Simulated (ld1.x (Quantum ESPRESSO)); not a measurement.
# An ultrasoft potential for cadmium, from input to tests

Aim: build the potential from the settings below, then test how well it stands in for the atom: other configurations, scattering, ghost states and the plane-wave cutoff that it needs.

The numbers are computed with ld1.x (Quantum ESPRESSO) 7.5 (PBE, scalar-relativistic, spin-unpolarised reference atom).

## 1. The atom and the settings

Typed settings, in words:

- element: cadmium (Cd, Z = 48)
- type: ultrasoft
- frozen core: [Ar] 3d10 4s2
- valence charge: 18
- reference configuration: 4p6 4d10 5s2 5p0
- partial waves: 5s (bound): rcut 1.80, rcutus 2.35 bohr; 5s channel at 0.1 Ry: rcut 1.80, rcutus 2.35 bohr; 4p (bound): rcut 1.35, rcutus 1.90 bohr; 5p (bound, empty): rcut 1.35, rcutus 1.90 bohr; 4d (bound): rcut 1.40, rcutus 1.55 bohr; 4d channel at 0.05 Ry: rcut 1.40, rcutus 1.55 bohr
- local potential: all-electron potential smoothed inside 1.45 bohr (lloc = -1)
- core correction: Bessel-smoothed model core, default radius (core density twice the valence density)
- augmentation charge: PSQ, radius 1.45 bohr

## 2. Generating the potential

File Cd.in:

```
 &input
   title='Cd', zed=48., rel=1, dft='PBE', iswitch=3,
   config='[Kr] 4d10 5s2 5p0',
   nld=3, rlderiv=2.55, eminld=-7.0, emaxld=5.0, deld=0.02
 /
 &inputp
   pseudotype=3, tm=.true., lloc=-1, rcloc=1.45,
   nlcc=.true., new_core_ps=.true.,
   which_augfun='PSQ', rmatch_augfun=1.45,
   file_pseudopw='Cd.UPF', file_wfcaegen='ae.wfc', file_wfcncgen='nc.wfc', file_beta='beta', file_chi='chi', file_wfcusgen='us.wfc'
 /
6
5S  1  0   2.00   0.00  1.80  2.35  0.0
5S  1  0   0.00   0.10  1.80  2.35  0.0
4P  2  1   6.00   0.00  1.35  1.90  0.0
5P  3  1   0.00   0.00  1.35  1.90  0.0
4D  3  2  10.00   0.00  1.40  1.55  0.0
4D  3  2   0.00   0.05  1.40  1.55  0.0
 &test
   configts(1)='4p6 4d10 5s2 5p0'
 /
```

Started as:

```sh
$ ld1.x < Cd.in > Cd.out
```

Output in Cd.out (without the banner and most projector matrices):

```text
     Program LD1 v.7.5
     --------------------------- All-electron run ----------------------------

     Cd
     scalar relativistic calculation

     atomic number is 48.00
     dft =PBE   lsd =0 sic =0 latt =0  beta=0.20 tr2=1.0E-14
     Exchange-correlation= PBE
                           (   1   4   3   4   0   0   0)
     mesh =1239 r(mesh) =  99.86297 a.u. xmin = -7.00 dx = 0.01250
     1 Ry =  13.60569312 eV, c = 137.03599908

     n l     nl                  e(Ry)          e(Ha)          e(eV)
     1 0     1S 1( 2.00)     -1949.6083      -974.8042    -26525.7728
     2 0     2S 1( 2.00)      -289.4416      -144.7208     -3938.0529
     2 1     2P 1( 6.00)      -259.7080      -129.8540     -3533.5072
     3 0     3S 1( 2.00)       -53.9458       -26.9729      -733.9697
     3 1     3P 1( 6.00)       -44.1926       -22.0963      -601.2706
     4 0     4S 1( 2.00)        -7.7848        -3.8924      -105.9175
     4 1     4P 1( 6.00)        -4.9220        -2.4610       -66.9671
     3 2     3D 1(10.00)       -28.9318       -14.4659      -393.6377
     4 2     4D 1(10.00)        -0.8624        -0.4312       -11.7329
     5 0     5S 1( 2.00)        -0.4159        -0.2080        -5.6592
     5 1     5P 1( 0.00)        -0.0870        -0.0435        -1.1835

     final scf error:  7.0E-15 reached in  26 iterations

     Etot =  -11189.313619 Ry,   -5594.656809 Ha, -152238.367353 eV

     Ekin =   11643.488319 Ry,    5821.744159 Ha,  158417.728944 eV
     Encl =  -27054.241347 Ry,  -13527.120673 Ha, -368091.705440 eV
     Eh   =    4530.042769 Ry,    2265.021385 Ha,   61634.371750 eV
     Exc  =    -308.603360 Ry,    -154.301680 Ha,   -4198.762607 eV

     normalization and overlap integrals

     s(1S/1S) =  1.000000  <r> =   0.0304  <r2> =    0.0012  r(max) =   0.0196
     s(2S/2S) =  1.000000  <r> =   0.1317  <r2> =    0.0204  r(max) =   0.1112
     s(2P/2P) =  1.000000  <r> =   0.1149  <r2> =    0.0161  r(max) =   0.0888
     s(3S/3S) =  1.000000  <r> =   0.3583  <r2> =    0.1468  r(max) =   0.3259
     s(3P/3P) =  1.000000  <r> =   0.3571  <r2> =    0.1480  r(max) =   0.3178
     s(4S/4S) =  1.000000  <r> =   0.8791  <r2> =    0.8757  r(max) =   0.7916
     s(4P/4P) =  1.000000  <r> =   0.9602  <r2> =    1.0567  r(max) =   0.8427
     s(3D/3D) =  1.000000  <r> =   0.3347  <r2> =    0.1333  r(max) =   0.2668
     s(4D/4D) =  1.000000  <r> =   1.2895  <r2> =    2.0329  r(max) =   0.9790
     s(5S/5S) =  1.000000  <r> =   2.8995  <r2> =    9.7602  r(max) =   2.3486
     s(5P/5P) =  1.000000  <r> =   4.5624  <r2> =   25.1869  r(max) =   3.3328

     ------------------------ End of All-electron run ------------------------

     --------------------- Generating US pseudopotential ---------------------

      Generating local potential from pseudized AE potential:
      Matching radius rcloc =   1.4500

      Local pseudo, rcloc= 1.461 Estimated cut-off energy=    11.91 Ry

      Computing core charge for nlcc:

       r > 0.59 : true rho core
      Core charge pseudized with two Bessel functions
      Integrated core pseudo-charge :  17.25
      Wfc-us  5S rcutus= 2.349  Estimated cut-off energy=     8.07 Ry
      Wfc-us  5S rcutus= 2.349  Estimated cut-off energy=     8.88 Ry
      Wfc-us  4P rcutus= 1.923  Estimated cut-off energy=    24.03 Ry
      Wfc-us  5P rcutus= 1.923  Estimated cut-off energy=    44.94 Ry
      Wfc-us  4D rcutus= 1.535  Estimated cut-off energy=    49.32 Ry
      Wfc-us  4D rcutus= 1.535  Estimated cut-off energy=    54.49 Ry

     Q pseudized with Bessel functions
     Expected ecutrho=     204.2263 due to l1=  2   l2=  2

     ------------------- End of pseudopotential generation -------------------

     [... the all-electron block is printed once more ...]


     Computing logarithmic derivative in   2.54739
     Computing logarithmic derivative in   2.54739
     Computing the partial wave expansion
     R is outside the sphere for l=    0 j= 0.00
     R is outside the sphere for l=    0 j= 0.00
     R is outside the sphere for l=    1 j= 0.00
     R is outside the sphere for l=    1 j= 0.00
     R is outside the sphere for l=    2 j= 0.00
     R is outside the sphere for l=    2 j= 0.00

     ---------------------- Testing the pseudopotential ----------------------

     Cd
     scalar relativistic calculation

     atomic number is 48.00   valence charge is 18.00
     dft =PBE   lsd =0 sic =0 latt =0  beta=0.20 tr2=1.0E-14
     mesh =1239 r(mesh) =  99.86297 xmin = -7.00 dx = 0.01250

     n l     nl             e AE (Ry)        e PS (Ry)    De AE-PS (Ry)
     2 1     4P   1( 6.00)       -4.92199       -4.92199       -0.00000
     3 2     4D   1(10.00)       -0.86235       -0.86236        0.00000
     1 0     5S   1( 2.00)       -0.41595       -0.41595        0.00000
     3 1     5P   1( 0.00)       -0.08698       -0.08698       -0.00000

     eps = 1.0E-17  iter =  6

     Etot =  -11189.313619 Ry,   -5594.656809 Ha, -152238.367353 eV
     Etotps =  -338.534929 Ry,    -169.267464 Ha,   -4606.002352 eV

     Ekin =      68.283069 Ry,      34.141534 Ha,     929.038476 eV
     Encl =    -573.323972 Ry,    -286.661986 Ha,   -7800.470017 eV
     Ehrt =     231.001318 Ry,     115.500659 Ha,    3142.933049 eV
     Ecxc =    -108.508343 Ry,     -54.254171 Ha,   -1476.331214 eV
     (Ecc =     -74.123788 Ry,     -37.061894 Ha,   -1008.505516 eV)
     Epseu=      44.012999 Ry,      22.006499 Ha,     598.827354 eV

     ---------------------- End of pseudopotential test ----------------------
```

It took 4.2 s on 1 thread of Neoverse-V1, shared host. This counts the later configuration tests of the new file too.

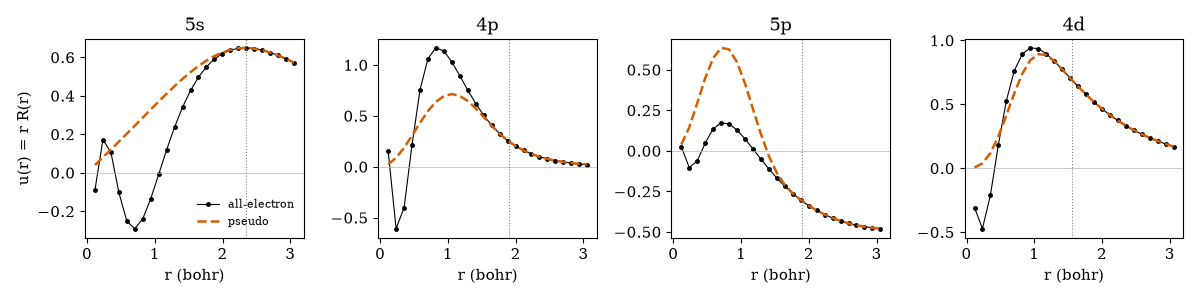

Bound waves of the atom and their pseudo partners (5s, 4p, 5p, 4d), with the matching radii dotted. The curves join 26 sampled radii, too few to resolve the innermost nodes.

## 3. Testing the new file in other configurations

File Cd.test.in:

```
 &input
   title='Cd', zed=48., rel=1, dft='PBE', iswitch=2,
   config='[Kr] 4d10 5s2 5p0'
 /
 &test
   file_pseudo='Cd.UPF', nconf=8,
   configts(1)='4p6 4d10 5s2 5p0',
   configts(2)='4p6 4d10 5s1 5p0',
   configts(3)='4p6 4d10 5s0 5p0',
   configts(4)='4p6 4d9 5s0 5p0',
   configts(5)='4p6 4d9 5s2 5p1',
   configts(6)='4p6 4d10 5s1.5 5p0',
   configts(7)='4p6 4d9 5s2 5p0',
   configts(8)='4p6 4d8 5s0 5p0'
 /
```

Started as:

```sh
$ ld1.x < Cd.test.in > Cd.test.out
```

Cd.test.out, the pseudopotential blocks, each with the warnings that came before it:

```text
     ---------------------- Testing the pseudopotential ----------------------

     Cd
     scalar relativistic calculation

     atomic number is 48.00   valence charge is 18.00
     dft =PBE   lsd =0 sic =0 latt =0  beta=0.20 tr2=1.0E-14
     mesh =1239 r(mesh) =  99.86297 xmin = -7.00 dx = 0.01250

     n l     nl             e AE (Ry)        e PS (Ry)    De AE-PS (Ry)
     2 1     4P   1( 6.00)       -4.92199       -4.92199       -0.00000
     3 2     4D   1(10.00)       -0.86235       -0.86236        0.00000
     1 0     5S   1( 2.00)       -0.41595       -0.41595        0.00000
     3 1     5P   1( 0.00)       -0.08698       -0.08698       -0.00000

     eps = 1.0E-17  iter =  6

     Etot =  -11189.313619 Ry,   -5594.656809 Ha, -152238.367353 eV
     Etotps =  -338.534929 Ry,    -169.267464 Ha,   -4606.002352 eV

     Ekin =      68.283069 Ry,      34.141534 Ha,     929.038476 eV
     Encl =    -573.323972 Ry,    -286.661986 Ha,   -7800.470017 eV
     Ehrt =     231.001318 Ry,     115.500659 Ha,    3142.933049 eV
     Ecxc =    -108.508343 Ry,     -54.254171 Ha,   -1476.331214 eV
     (Ecc =     -74.123788 Ry,     -37.061894 Ha,   -1008.505516 eV)
     Epseu=      44.012999 Ry,      22.006499 Ha,     598.827354 eV

     ---------------------- End of pseudopotential test ----------------------

     ---------------------- Testing the pseudopotential ----------------------

     Cd
     [...]
     n l     nl             e AE (Ry)        e PS (Ry)    De AE-PS (Ry)
     2 1     4P   1( 6.00)       -5.57265       -5.57251       -0.00014
     3 2     4D   1(10.00)       -1.50745       -1.50717       -0.00028
     1 0     5S   1( 1.00)       -0.95974       -0.95989        0.00016
     3 1     5P   1( 0.00)       -0.54202       -0.54178       -0.00024

     eps = 8.1E-15  iter = 12

     Etot =  -11188.632128 Ry,   -5594.316064 Ha, -152229.095197 eV
     Etotps =  -337.853246 Ry,    -168.926623 Ha,   -4596.727583 eV
     dEtot_ae =       0.681491 Ry
     dEtot_ps =       0.681683 Ry,   Delta E=      -0.000192 Ry

     [...]
     ---------------------- End of pseudopotential test ----------------------

     ---------------------- Testing the pseudopotential ----------------------

     Cd
     [...]
     n l     nl             e AE (Ry)        e PS (Ry)    De AE-PS (Ry)
     2 1     4P   1( 6.00)       -6.31349       -6.31598        0.00249
     3 2     4D   1(10.00)       -2.23756       -2.23848        0.00092
     1 0     5S   1( 0.00)       -1.56658       -1.56737        0.00079
     3 1     5P   1( 0.00)       -1.07267       -1.07081       -0.00187

     eps = 8.1E-15  iter = 11

     Etot =  -11187.373385 Ry,   -5593.686692 Ha, -152211.969123 eV
     Etotps =  -336.593881 Ry,    -168.296941 Ha,   -4579.593055 eV
     dEtot_ae =       1.940234 Ry
     dEtot_ps =       1.941048 Ry,   Delta E=      -0.000813 Ry

     [...]
     ---------------------- End of pseudopotential test ----------------------

     ---------------------- Testing the pseudopotential ----------------------

     Cd
     [...]
     n l     nl             e AE (Ry)        e PS (Ry)    De AE-PS (Ry)
     2 1     4P   1( 6.00)       -7.51668       -7.56938        0.05270  !
     3 2     4D   1( 9.00)       -3.36791       -3.40391        0.03600  !
     1 0     5S   1( 0.00)       -2.37125       -2.38034        0.00910  !
     3 1     5P   1( 0.00)       -1.77919       -1.75665       -0.02254  !

     eps = 1.2E-15  iter = 12

     Etot =  -11184.579779 Ry,   -5592.289889 Ha, -152173.960183 eV
     Etotps =  -333.784687 Ry,    -166.892343 Ha,   -4541.372019 eV
     dEtot_ae =       4.733840 Ry
     dEtot_ps =       4.750242 Ry,   Delta E=      -0.016402 Ry

     [...]
     ---------------------- End of pseudopotential test ----------------------

     Warning: n=2, l=1 expected 0 nodes, found 1
     ---------------------- Testing the pseudopotential ----------------------

     Cd
     [...]
     n l     nl             e AE (Ry)        e PS (Ry)    De AE-PS (Ry)
     2 1     4P   1( 6.00)       -5.38927       -5.45181        0.06254  !
     3 2     4D   1( 9.00)       -1.26867       -1.31159        0.04292  !
     1 0     5S   1( 2.00)       -0.58792       -0.60058        0.01266  !
     3 1     5P   1( 1.00)       -0.18563       -0.17248       -0.01315  !

     eps = 1.5E-15  iter = 24

     Etot =  -11188.384156 Ry,   -5594.192078 Ha, -152225.721371 eV
     Etotps =  -337.582066 Ry,    -168.791033 Ha,   -4593.037989 eV
     dEtot_ae =       0.929463 Ry
     dEtot_ps =       0.952863 Ry,   Delta E=      -0.023401 Ry

     [...]
     ---------------------- End of pseudopotential test ----------------------

     ---------------------- Testing the pseudopotential ----------------------

     Cd
     [...]
     n l     nl             e AE (Ry)        e PS (Ry)    De AE-PS (Ry)
     2 1     4P   1( 6.00)       -5.23434       -5.23406       -0.00028
     3 2     4D   1(10.00)       -1.17254       -1.17230       -0.00023
     1 0     5S   1( 1.50)       -0.67852       -0.67858        0.00005
     3 1     5P   1( 0.00)       -0.30181       -0.30178       -0.00003

     eps = 1.9E-15  iter = 14

     Etot =  -11189.040914 Ry,   -5594.520457 Ha, -152234.657016 eV
     Etotps =  -338.262158 Ry,    -169.131079 Ha,   -4602.291112 eV
     dEtot_ae =       0.272705 Ry
     dEtot_ps =       0.272771 Ry,   Delta E=      -0.000066 Ry

     [...]
     ---------------------- End of pseudopotential test ----------------------

     ---------------------- Testing the pseudopotential ----------------------

     Cd
     [...]
     n l     nl             e AE (Ry)        e PS (Ry)    De AE-PS (Ry)
     2 1     4P   1( 6.00)       -5.92836       -5.95700        0.02864  !
     3 2     4D   1( 9.00)       -1.80616       -1.82391        0.01775  !
     1 0     5S   1( 2.00)       -1.07221       -1.07342        0.00121
     3 1     5P   1( 0.00)       -0.61331       -0.60033       -0.01298  !

     eps = 2.2E-15  iter = 14

     Etot =  -11187.992505 Ry,   -5593.996252 Ha, -152220.392685 eV
     Etotps =  -337.206537 Ry,    -168.603269 Ha,   -4587.928666 eV
     dEtot_ae =       1.321114 Ry
     dEtot_ps =       1.328391 Ry,   Delta E=      -0.007278 Ry

     [...]
     ---------------------- End of pseudopotential test ----------------------

     BEWARE! Errors in PS-KS equations
     Warning: n=1, l=0 expected 0 nodes, found 4
     Warning: n=3, l=1 expected 1 nodes, found 3
     Warning: n=3, l=2 expected 0 nodes, found 2
     ---------------------- Testing the pseudopotential ----------------------

     Cd
     [...]
     n l     nl             e AE (Ry)        e PS (Ry)    De AE-PS (Ry)
     2 1     4P   1( 6.00)       -8.82086       -3.15516       -5.66570  !
     3 2     4D   1( 8.00)       -4.59522       -0.40375       -4.19147  !
     1 0     5S   1( 0.00)       -3.24650       -3.24650        0.00000
     3 1     5P   1( 0.00)       -2.56540       -2.56540        0.00000

     eps = 3.1E-15  iter =167

     Etot =  -11180.606266 Ry,   -5590.303133 Ha, -152119.897787 eV
     Etotps =   -96.284739 Ry,     -48.142370 Ha,   -1310.020617 eV
     dEtot_ae =       8.707353 Ry
     dEtot_ps =     242.250189 Ry,   Delta E=    -233.542837 Ry

     [...]
     ---------------------- End of pseudopotential test ----------------------
```

1 test gave no usable energy difference (4p6 4d8 5s0 5p0).

Energies count from the reference configuration 4p6 4d10 5s2 5p0; the error is all-electron less pseudo. A star marks tests that logged a warning. The frozen-core shift comes from a second all-electron run, not shown, with the core orbitals held at their reference shape; it is that run's ΔE less the relaxed one.

| valence configuration | charge | ΔE all-electron (eV) | error AE − PS (meV) | frozen-core shift (meV) |
| --- | --- | --- | --- | --- |
| 4p6 4d10 5s1 5p0 | +1 | 9.272 | -2.6 | +2.0 |
| 4p6 4d10 5s0 5p0 | +2 | 26.398 | -11 | +5.2 |
| 4p6 4d9 5s0 5p0 | +3 | 64.407 | -223 | +15 |
| 4p6 4d9 5s2 5p1 * | 0 | 12.646 | -318 | +4.0 |
| 4p6 4d10 5s1.5 5p0 | +0.5 | 3.710 | -0.9 | +0.8 |
| 4p6 4d9 5s2 5p0 | +1 | 17.975 | -99 | +4.7 |

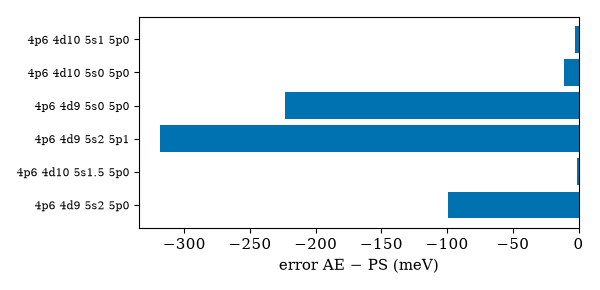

Error of the potential in each test configuration.

## 4. Logarithmic derivatives

Taken from the files of the generation run. The phase is arctan(r·u′/u) with u = r·R, unwrapped, with energies in Ry. A pole is an energy at which the radial function vanishes at the test radius. The pseudo phase is shifted by a multiple of π to meet the all-electron one at the reference energy. Levels narrower than the energy grid can be missing from the poles. Left out: p, where the overlap operator is not positive , so their phases aren't trusted. The last column is the largest difference on the grid between −1 and +1 Ry.

```tsv
channel	radius (bohr)	reference (Ry)	poles AE	poles PS	window around the reference with phases within 0.05 rad (Ry)	largest difference near zero (rad)
s	2.55	-0.42	1.70	1.70	below 4.6	0.000
d	2.55	-0.86	-0.68	-0.68	the whole range	0.000
```

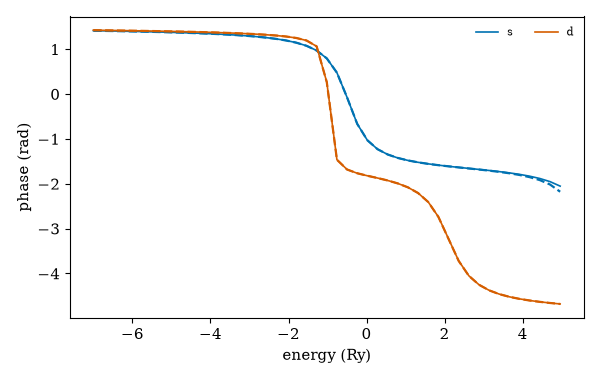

Phases by channel: all-electron solid, pseudo dashed.

## 5. Cutoff and ghost test in a Bessel basis

A separate test, outside the generator: the pseudo-atom's Hamiltonian at the reference potential is diagonalised in spherical Bessel functions j_l(qr) that vanish at 20 bohr, with q² up to the cutoff.

No cutoffs are read. The overlap operator is not positive in p (lowest eigenvalue -1.102), so the test is not defined there. Ghost test: ghost state, bound below the all-electron valence or empty levels of the same l: s at -124.1 eV (p not tested).

## 6. Summary of results

| quantity | value |
| --- | --- |
| cutoffs | not determined |
| bound ghosts | s at -124.13 eV |
| largest test error (AE − PS) | -318 meV, for 4p6 4d9 5s2 5p1 (one of 2 tests with a warning) (1 test unsolved) |
| largest phase difference near zero energy, channels read | 0.000 rad |
| lowest eigenvalue of the overlap (Bessel basis) | -1.102 (p) |
| density cutoff estimated by the generator | 204 Ry |

What this shows: A bound ghost (s) makes it unfit for use: electrons can fall into a state that the atom doesn't have. The overlap operator is not positive definite in p, so a plane-wave run would break down once the basis is large enough. The worst unpolarised test, 4p6 4d9 5s2 5p1, is off by 318 meV on 12.6 eV; by total energies transferability rates as poor. Freezing the core alone would shift it much less, so the error comes from the pseudisation. Of the tests 1 gave no usable energy difference, which is a warning in itself. No cutoffs are read. Near zero energy the phases of the channels with partial waves that could be evaluated agree within 0.001 rad.
